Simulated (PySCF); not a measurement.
# hexafluoropropylene (C3F6): core binding energies at several levels of theory, part 2 of 4

PySCF 2.14.0. Atoms count from 0. Earlier steps stand in the parts before.

**5. Core holes by ΔSCF: PBE0, X2C**

Job settings and geometry (Å):

```
{"job": {"kind": "xps", "xc": "PBE0"}, "charge": 0, "multiplicity": 1}
F      1.191459     0.837770    -1.542355
C      1.328115     0.157054    -0.443648
F      2.574352    -0.097450    -0.169357
C      0.323285    -0.246916     0.337274
F      0.591039    -0.926318     1.446005
C     -1.139163     0.008172     0.125850
F     -1.615083     0.833748     1.058159
F     -1.818795    -1.132545     0.220409
F     -1.374865     0.545807    -1.065356
```

Method: delta-SCF UKS PBE0, pcX-2 on the ionised atom, pcseg-1 elsewhere, spin-free X2C.

What it wrote:

```text
ground state, core basis on atom 0 (F), 157 functions
  cycle   1  E = -712.90754740  |g| = 1.05e+00
  cycle   2  E = -712.68169894  |g| = 1.61e+00
  cycle   3  E = -713.09683261  |g| = 9.86e-02
  cycle   4  E = -713.09799202  |g| = 5.09e-02
  cycle   5  E = -713.09843877  |g| = 1.24e-02
  cycle   6  E = -713.09846561  |g| = 3.34e-03
  cycle   7  E = -713.09846833  |g| = 1.25e-03
  cycle   8  E = -713.09846903  |g| = 1.98e-04
  E(ground) = -713.09898230 Eh
hole in F 1s of atom 0
  cycle   1  E = -686.68489069  |g| = 2.59e+00
  cycle   2  E = -686.66887637  |g| = 2.07e+00
  cycle   3  E = -687.49307780  |g| = 4.83e-01
  cycle   4  E = -687.52530587  |g| = 3.71e-01
  cycle   5  E = -687.57947954  |g| = 3.82e-02
  cycle   6  E = -687.57988249  |g| = 2.05e-02
  cycle   7  E = -687.58001504  |g| = 4.39e-03
  cycle   8  E = -687.58002343  |g| = 9.71e-04
  cycle   9  E = -687.58002361  |g| = 5.98e-04
  cycle  10  E = -687.58002303  |g| = 2.06e-04
  E(ion) = -687.58046857 Eh   <S^2> = 0.7553   hole on atom = 1.000   binding energy = 694.394 eV
ground state, core basis on atom 1 (C), 157 functions
  cycle   1  E = -713.05942975  |g| = 1.07e-01
  cycle   2  E = -713.05804226  |g| = 1.30e-01
  cycle   3  E = -713.06068484  |g| = 1.36e-02
  cycle   4  E = -713.06071175  |g| = 3.67e-03
  cycle   5  E = -713.06071350  |g| = 2.91e-04
  E(ground) = -713.06075318 Eh
hole in C 1s of atom 1
  cycle   1  E = -701.62456234  |g| = 1.51e+00
  cycle   2  E = -700.81336956  |g| = 2.03e+00
  cycle   3  E = -702.11138634  |g| = 4.20e-01
  cycle   4  E = -702.15656852  |g| = 2.27e-01
  cycle   5  E = -702.17127082  |g| = 7.07e-02
  cycle   6  E = -702.17309207  |g| = 1.28e-02
  cycle   7  E = -702.17321382  |g| = 6.45e-03
  cycle   8  E = -702.17326758  |g| = 4.02e-03
  cycle   9  E = -702.17331858  |g| = 2.16e-03
  cycle  10  E = -702.17333673  |g| = 1.38e-03
  cycle  11  E = -702.17333790  |g| = 5.09e-04
  cycle  12  E = -702.17333792  |g| = 1.94e-04
  E(ion) = -702.17335756 Eh   <S^2> = 0.7939   hole on atom = 1.000   binding energy = 296.261 eV
ground state, core basis on atom 2 (F), 157 functions
  cycle   1  E = -713.09875081  |g| = 1.13e-01
  cycle   2  E = -713.09849738  |g| = 6.04e-02
  cycle   3  E = -713.09869512  |g| = 4.92e-02
  cycle   4  E = -713.09903598  |g| = 3.05e-03
  cycle   5  E = -713.09903865  |g| = 8.70e-04
  cycle   6  E = -713.09903919  |g| = 1.46e-04
  E(ground) = -713.09968561 Eh
hole in F 1s of atom 2
  cycle   1  E = -686.68740287  |g| = 2.59e+00
  cycle   2  E = -686.62786692  |g| = 2.10e+00
  cycle   3  E = -687.48491292  |g| = 4.94e-01
  cycle   4  E = -687.52450216  |g| = 3.69e-01
  cycle   5  E = -687.58307584  |g| = 4.01e-02
  cycle   6  E = -687.58345265  |g| = 2.49e-02
  cycle   7  E = -687.58365847  |g| = 4.18e-03
  cycle   8  E = -687.58366450  |g| = 1.16e-03
  cycle   9  E = -687.58366519  |g| = 5.91e-04
  cycle  10  E = -687.58366502  |g| = 1.41e-04
  E(ion) = -687.58417567 Eh   <S^2> = 0.7554   hole on atom = 1.000   binding energy = 694.312 eV
ground state, core basis on atom 3 (C), 157 functions
  cycle   1  E = -713.05743217  |g| = 1.00e-01
  cycle   2  E = -713.05599415  |g| = 1.24e-01
  cycle   3  E = -713.05849733  |g| = 1.67e-02
  cycle   4  E = -713.05853671  |g| = 7.80e-03
  cycle   5  E = -713.05854871  |g| = 5.77e-04
  cycle   6  E = -713.05854994  |g| = 2.90e-04
  E(ground) = -713.05862619 Eh
hole in C 1s of atom 3
  cycle   1  E = -701.70428156  |g| = 1.52e+00
  cycle   2  E = -701.02025462  |g| = 1.93e+00
  cycle   3  E = -702.18980526  |g| = 4.40e-01
  cycle   4  E = -702.24005716  |g| = 2.18e-01
  cycle   5  E = -702.25418630  |g| = 5.06e-02
  cycle   6  E = -702.25520547  |g| = 1.17e-02
  cycle   7  E = -702.25527463  |g| = 5.20e-03
  cycle   8  E = -702.25529404  |g| = 2.43e-03
  cycle   9  E = -702.25530552  |g| = 1.32e-03
  cycle  10  E = -702.25530649  |g| = 6.50e-04
  cycle  11  E = -702.25530833  |g| = 3.36e-04
  E(ion) = -702.25537449 Eh   <S^2> = 0.7732   hole on atom = 1.000   binding energy = 293.971 eV
ground state, core basis on atom 4 (F), 157 functions
  cycle   1  E = -713.09944593  |g| = 1.15e-01
  cycle   2  E = -713.09905865  |g| = 7.09e-02
  cycle   3  E = -713.09946780  |g| = 5.01e-02
  cycle   4  E = -713.09983464  |g| = 3.63e-03
  cycle   5  E = -713.09983650  |g| = 9.55e-04
  cycle   6  E = -713.09983720  |g| = 2.29e-04
  E(ground) = -713.10038263 Eh
hole in F 1s of atom 4
  cycle   1  E = -686.71531690  |g| = 2.59e+00
  cycle   2  E = -686.75091295  |g| = 2.04e+00
  cycle   3  E = -687.55664581  |g| = 3.88e-01
  cycle   4  E = -687.57020011  |g| = 3.16e-01
  cycle   5  E = -687.60989934  |g| = 2.72e-02
  cycle   6  E = -687.61009824  |g| = 1.30e-02
  cycle   7  E = -687.61016110  |g| = 3.90e-03
  cycle   8  E = -687.61016618  |g| = 6.52e-04
  cycle   9  E = -687.61016613  |g| = 5.01e-04
  cycle  10  E = -687.61016652  |g| = 1.06e-04
  E(ion) = -687.61062384 Eh   <S^2> = 0.7553   hole on atom = 1.000   binding energy = 693.612 eV
ground state, core basis on atom 5 (C), 157 functions
  cycle   1  E = -713.06138907  |g| = 9.46e-02
  cycle   2  E = -713.06048398  |g| = 1.07e-01
  cycle   3  E = -713.06227302  |g| = 1.71e-02
  cycle   4  E = -713.06231469  |g| = 5.60e-03
  cycle   5  E = -713.06232040  |g| = 9.00e-04
  cycle   6  E = -713.06232013  |g| = 1.14e-04
  E(ground) = -713.06236587 Eh
hole in C 1s of atom 5
  cycle   1  E = -701.55811545  |g| = 1.51e+00
  cycle   2  E = -699.99223380  |g| = 2.44e+00
  cycle   3  E = -702.00145261  |g| = 4.45e-01
  cycle   4  E = -702.06267553  |g| = 2.30e-01
  cycle   5  E = -702.07796524  |g| = 7.95e-02
  cycle   6  E = -702.08004841  |g| = 1.67e-02
  cycle   7  E = -702.08014134  |g| = 7.23e-03
  cycle   8  E = -702.08016218  |g| = 2.08e-03
  cycle   9  E = -702.08016680  |g| = 1.01e-03
  cycle  10  E = -702.08016752  |g| = 6.38e-04
  cycle  11  E = -702.08016729  |g| = 1.46e-04
  E(ion) = -702.08021170 Eh   <S^2> = 0.7654   hole on atom = 1.000   binding energy = 298.840 eV
ground state, core basis on atom 6 (F), 157 functions
  cycle   1  E = -713.09821020  |g| = 1.12e-01
  cycle   2  E = -713.09800479  |g| = 5.45e-02
  cycle   3  E = -713.09809888  |g| = 4.82e-02
  cycle   4  E = -713.09843219  |g| = 2.68e-03
  cycle   5  E = -713.09843410  |g| = 1.01e-03
  cycle   6  E = -713.09843464  |g| = 1.70e-04
  E(ground) = -713.09879141 Eh
hole in F 1s of atom 6
  cycle   1  E = -686.71621460  |g| = 2.59e+00
  cycle   2  E = -686.57921982  |g| = 2.15e+00
  cycle   3  E = -687.51736290  |g| = 4.98e-01
  cycle   4  E = -687.56949241  |g| = 3.27e-01
  cycle   5  E = -687.60818517  |g| = 5.37e-02
  cycle   6  E = -687.60921743  |g| = 1.92e-02
  cycle   7  E = -687.60936399  |g| = 6.03e-03
  cycle   8  E = -687.60937689  |g| = 1.29e-03
  cycle   9  E = -687.60937806  |g| = 3.99e-04
  E(ion) = -687.60973230 Eh   <S^2> = 0.7557   hole on atom = 1.000   binding energy = 693.593 eV
```

Run time: 65 s. Hardware: 1 thread of Arm Neoverse V2, shared host; peak memory 0.66 GiB.

The holes in one table. −ε is the ground-state orbital energy:

```csv
hole,stands for,environment,ΔSCF (eV),−ε (eV),⟨S²⟩
F1s on F0,F0,vinylic fluorine,694.39,677.0,0.755
C1s on C1,C1,fully substituted alkene carbon bonded to F,296.26,284.2,0.794
F1s on F2,F2,vinylic fluorine,694.31,676.9,0.755
C1s on C3,C3,fully substituted alkene carbon bonded to F,293.97,282.0,0.773
F1s on F4,F4,vinylic fluorine,693.61,676.2,0.755
C1s on C5,C5,CF3 carbon,298.84,286.1,0.765
F1s on F6,"F6, F7, F8",fluorine of a CF3 group,693.59,676.1,0.756
```

Each hole run stands for the others of its class of like atoms.

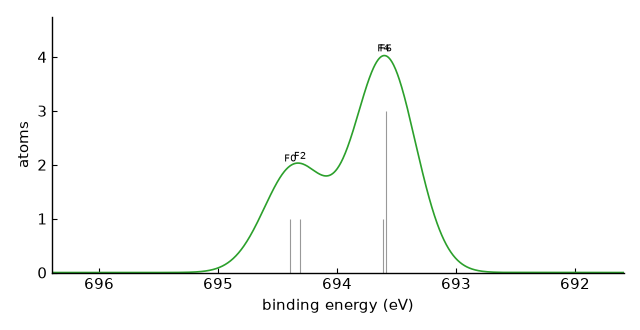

The F1s photoelectron lines, weighted by the number of atoms. Lines are broadened to a width of 0.60 eV (Gaussian).

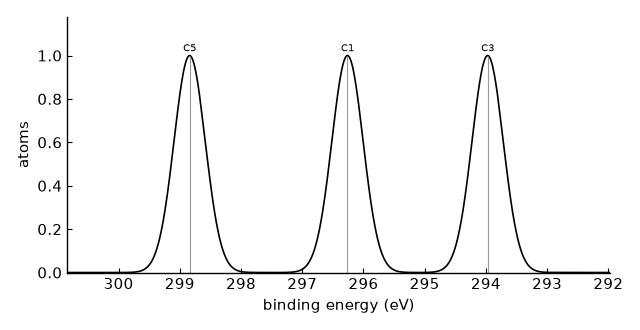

The C1s photoelectron lines, weighted by the number of atoms. Lines are broadened to a width of 0.60 eV (Gaussian).

**6. Core-electron binding energies: PBE, X2C**

Settings changed since step 5:

```diff
@@ -1,2 +1,2 @@
-{"job": {"kind": "xps", "xc": "PBE0"}, "charge": 0, "multiplicity": 1}
+{"job": {"kind": "xps", "xc": "PBE"}, "charge": 0, "multiplicity": 1}
 F      1.191459     0.837770    -1.542355
```

Method: delta-SCF UKS PBE, pcX-2 on the ionised atom, pcseg-1 elsewhere, spin-free X2C.

What it wrote:

```text
ground state, core basis on atom 0 (F), 157 functions
  cycle   1  E = -712.95823003  |g| = 9.93e-01
  cycle   2  E = -712.45216134  |g| = 2.04e+00
  cycle   3  E = -713.11733280  |g| = 1.48e-01
  cycle   4  E = -713.11973926  |g| = 9.94e-02
  cycle   5  E = -713.12130283  |g| = 2.52e-02
  cycle   6  E = -713.12139815  |g| = 1.35e-02
  cycle   7  E = -713.12144060  |g| = 2.95e-03
  cycle   8  E = -713.12144424  |g| = 5.27e-04
  cycle   9  E = -713.12144543  |g| = 2.76e-04
  E(ground) = -713.12207777 Eh
hole in F 1s of atom 0
  cycle   1  E = -686.72111209  |g| = 2.61e+00
  cycle   2  E = -684.96964850  |g| = 2.91e+00
  cycle   3  E = -686.78726142  |g| = 1.28e+00
  cycle   4  E = -687.45477402  |g| = 6.43e-01
  cycle   5  E = -687.60465805  |g| = 2.09e-01
  cycle   6  E = -687.61560214  |g| = 1.15e-01
  cycle   7  E = -687.61968543  |g| = 3.32e-02
  cycle   8  E = -687.62001686  |g| = 1.12e-02
  cycle   9  E = -687.62007027  |g| = 4.00e-03
  cycle  10  E = -687.62007638  |g| = 7.86e-04
  cycle  11  E = -687.62007693  |g| = 4.27e-04
  E(ion) = -687.62062196 Eh   <S^2> = 0.7543   hole on atom = 1.000   binding energy = 693.930 eV
ground state, core basis on atom 1 (C), 157 functions
  cycle   1  E = -713.08173610  |g| = 1.18e-01
  cycle   2  E = -713.07774523  |g| = 1.81e-01
  cycle   3  E = -713.08302726  |g| = 2.61e-02
  cycle   4  E = -713.08310409  |g| = 1.44e-02
  cycle   5  E = -713.08314428  |g| = 2.10e-03
  cycle   6  E = -713.08314474  |g| = 6.60e-04
  cycle   7  E = -713.08314549  |g| = 9.51e-05
  E(ground) = -713.08320495 Eh
hole in C 1s of atom 1
  cycle   1  E = -701.67802434  |g| = 1.53e+00
  cycle   2  E = -693.34613867  |g| = 4.16e+00
  cycle   3  E = -701.51969062  |g| = 1.36e+00
  cycle   4  E = -702.06851701  |g| = 6.62e-01
  cycle   5  E = -702.18281513  |g| = 3.41e-01
  cycle   6  E = -702.21606755  |g| = 1.45e-01
  cycle   7  E = -702.22554073  |g| = 3.11e-02
  cycle   8  E = -702.22589690  |g| = 1.19e-02
  cycle   9  E = -702.22594062  |g| = 5.18e-03
  cycle  10  E = -702.22594977  |g| = 1.24e-03
  cycle  11  E = -702.22595034  |g| = 1.02e-03
  cycle  12  E = -702.22595196  |g| = 3.71e-04
  E(ion) = -702.22598972 Eh   <S^2> = 0.7727   hole on atom = 1.000   binding energy = 295.440 eV
ground state, core basis on atom 2 (F), 157 functions
  cycle   1  E = -713.12155873  |g| = 1.42e-01
  cycle   2  E = -713.12038406  |g| = 1.03e-01
  cycle   3  E = -713.12071192  |g| = 9.27e-02
  cycle   4  E = -713.12194316  |g| = 1.04e-02
  cycle   5  E = -713.12196445  |g| = 2.78e-03
  cycle   6  E = -713.12196521  |g| = 1.23e-03
  cycle   7  E = -713.12196702  |g| = 2.39e-04
  E(ground) = -713.12280126 Eh
hole in F 1s of atom 2
  cycle   1  E = -686.72295850  |g| = 2.61e+00
  cycle   2  E = -684.72725947  |g| = 2.94e+00
  cycle   3  E = -686.75388138  |g| = 1.27e+00
  cycle   4  E = -687.48050751  |g| = 5.85e-01
  cycle   5  E = -687.58761190  |g| = 3.00e-01
  cycle   6  E = -687.61833632  |g| = 1.18e-01
  cycle   7  E = -687.62281631  |g| = 4.24e-02
  cycle   8  E = -687.62337034  |g| = 1.09e-02
  cycle   9  E = -687.62341401  |g| = 4.51e-03
  cycle  10  E = -687.62342215  |g| = 7.02e-04
  cycle  11  E = -687.62342153  |g| = 4.79e-04
  E(ion) = -687.62406306 Eh   <S^2> = 0.7543   hole on atom = 1.000   binding energy = 693.856 eV
ground state, core basis on atom 3 (C), 157 functions
  cycle   1  E = -713.08007662  |g| = 1.07e-01
  cycle   2  E = -713.07585687  |g| = 1.71e-01
  cycle   3  E = -713.08084491  |g| = 3.79e-02
  cycle   4  E = -713.08092337  |g| = 3.22e-02
  cycle   5  E = -713.08117729  |g| = 2.36e-03
  cycle   6  E = -713.08117745  |g| = 7.82e-04
  cycle   7  E = -713.08117870  |g| = 1.07e-04
  E(ground) = -713.08122844 Eh
hole in C 1s of atom 3
  cycle   1  E = -701.75263733  |g| = 1.53e+00
  cycle   2  E = -699.19034104  |g| = 2.80e+00
  cycle   3  E = -702.08877152  |g| = 7.80e-01
  cycle   4  E = -702.23512277  |g| = 4.61e-01
  cycle   5  E = -702.29780842  |g| = 1.33e-01
  cycle   6  E = -702.30222154  |g| = 6.38e-02
  cycle   7  E = -702.30360410  |g| = 1.80e-02
  cycle   8  E = -702.30372705  |g| = 5.19e-03
  cycle   9  E = -702.30373332  |g| = 2.93e-03
  cycle  10  E = -702.30373642  |g| = 5.73e-04
  cycle  11  E = -702.30373631  |g| = 5.82e-04
  cycle  12  E = -702.30373738  |g| = 1.15e-04
  E(ion) = -702.30377012 Eh   <S^2> = 0.7662   hole on atom = 1.000   binding energy = 293.270 eV
ground state, core basis on atom 4 (F), 157 functions
  cycle   1  E = -713.12237563  |g| = 1.44e-01
  cycle   2  E = -713.12070871  |g| = 1.19e-01
  cycle   3  E = -713.12169402  |g| = 9.09e-02
  cycle   4  E = -713.12292389  |g| = 8.95e-03
  cycle   5  E = -713.12293606  |g| = 2.43e-03
  cycle   6  E = -713.12293696  |g| = 8.65e-04
  cycle   7  E = -713.12293625  |g| = 3.27e-04
  E(ground) = -713.12360261 Eh
hole in F 1s of atom 4
  cycle   1  E = -686.74972475  |g| = 2.61e+00
  cycle   2  E = -685.84951073  |g| = 2.67e+00
  cycle   3  E = -687.17932126  |g| = 1.04e+00
  cycle   4  E = -687.46867483  |g| = 6.66e-01
  cycle   5  E = -687.64242883  |g| = 1.26e-01
  cycle   6  E = -687.64653556  |g| = 7.31e-02
  cycle   7  E = -687.64820398  |g| = 2.45e-02
  cycle   8  E = -687.64840495  |g| = 3.85e-03
  cycle   9  E = -687.64840919  |g| = 1.52e-03
  cycle  10  E = -687.64840909  |g| = 4.13e-04
  E(ion) = -687.64895942 Eh   <S^2> = 0.7543   hole on atom = 1.000   binding energy = 693.200 eV
ground state, core basis on atom 5 (C), 157 functions
  cycle   1  E = -713.08425162  |g| = 1.02e-01
  cycle   2  E = -713.08202148  |g| = 1.38e-01
  cycle   3  E = -713.08495736  |g| = 3.24e-02
  cycle   4  E = -713.08510041  |g| = 1.22e-02
  cycle   5  E = -713.08512824  |g| = 2.23e-03
  cycle   6  E = -713.08513057  |g| = 3.63e-04
  E(ground) = -713.08514446 Eh
hole in C 1s of atom 5
  cycle   1  E = -701.61256412  |g| = 1.52e+00
  cycle   2  E = -693.99622623  |g| = 4.00e+00
  cycle   3  E = -701.70762745  |g| = 1.03e+00
  cycle   4  E = -702.01074854  |g| = 6.15e-01
  cycle   5  E = -702.12387856  |g| = 1.87e-01
  cycle   6  E = -702.13082033  |g| = 1.34e-01
  cycle   7  E = -702.13882597  |g| = 2.26e-02
  cycle   8  E = -702.13895836  |g| = 1.25e-02
  cycle   9  E = -702.13900993  |g| = 4.20e-03
  cycle  10  E = -702.13901460  |g| = 6.61e-04
  cycle  11  E = -702.13901576  |g| = 4.55e-04
  E(ion) = -702.13902475 Eh   <S^2> = 0.7624   hole on atom = 1.000   binding energy = 297.859 eV
ground state, core basis on atom 6 (F), 157 functions
  cycle   1  E = -713.12133553  |g| = 1.40e-01
  cycle   2  E = -713.12042833  |g| = 9.12e-02
  cycle   3  E = -713.12035772  |g| = 9.25e-02
  cycle   4  E = -713.12162037  |g| = 1.25e-02
  cycle   5  E = -713.12165502  |g| = 2.42e-03
  cycle   6  E = -713.12165754  |g| = 1.04e-03
  cycle   7  E = -713.12165651  |g| = 1.10e-04
  E(ground) = -713.12208458 Eh
hole in F 1s of atom 6
  cycle   1  E = -686.75250623  |g| = 2.61e+00
  cycle   2  E = -685.46826202  |g| = 2.74e+00
  cycle   3  E = -687.25930035  |g| = 9.33e-01
  cycle   4  E = -687.55000268  |g| = 5.14e-01
  cycle   5  E = -687.62150320  |g| = 2.53e-01
  cycle   6  E = -687.64748711  |g| = 8.23e-02
  cycle   7  E = -687.64989410  |g| = 3.93e-02
  cycle   8  E = -687.65047996  |g| = 5.30e-03
  cycle   9  E = -687.65048898  |g| = 3.13e-03
  cycle  10  E = -687.65049204  |g| = 5.88e-04
  cycle  11  E = -687.65049227  |g| = 1.46e-04
  E(ion) = -687.65090749 Eh   <S^2> = 0.7547   hole on atom = 1.000   binding energy = 693.106 eV
```

Wall time 27 s (1 thread of Arm Neoverse V2, shared host); peak memory 0.55 GiB.

Binding energies by hole, beside the orbital energy of the ground state; the difference holds orbital relaxation and, for a density functional, its self-interaction error:

```csv
hole,stands for,environment,ΔSCF (eV),−ε (eV),⟨S²⟩
F1s on F0,F0,vinylic fluorine,693.93,662.8,0.754
C1s on C1,C1,fully substituted alkene carbon bonded to F,295.44,274.5,0.773
F1s on F2,F2,vinylic fluorine,693.86,662.7,0.754
C1s on C3,C3,fully substituted alkene carbon bonded to F,293.27,272.4,0.766
F1s on F4,F4,vinylic fluorine,693.20,662.0,0.754
C1s on C5,C5,CF3 carbon,297.86,276.3,0.762
F1s on F6,"F6, F7, F8",fluorine of a CF3 group,693.11,661.9,0.755
```

Each hole run stands for the others of its class of like atoms.

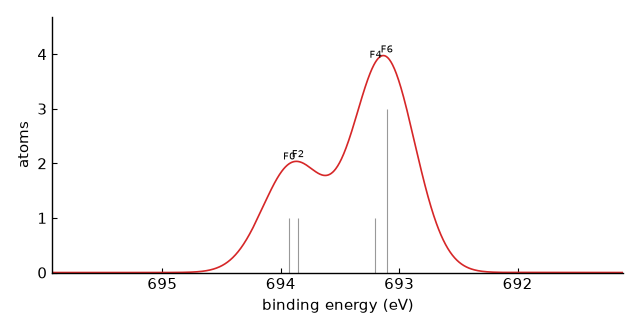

The F1s photoelectron lines, weighted by the number of atoms. Lines are broadened to a width of 0.60 eV (Gaussian).

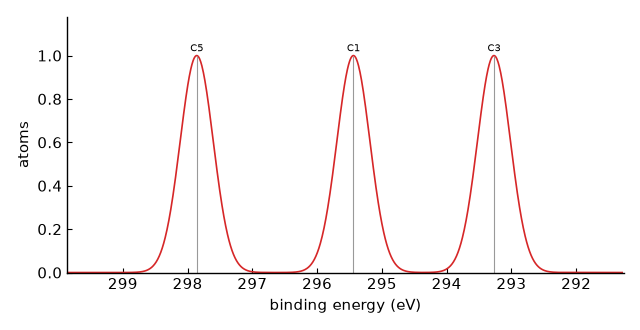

The C1s photoelectron lines, weighted by the number of atoms. Lines are broadened to a width of 0.60 eV (Gaussian).

[end of part 2 of 4]
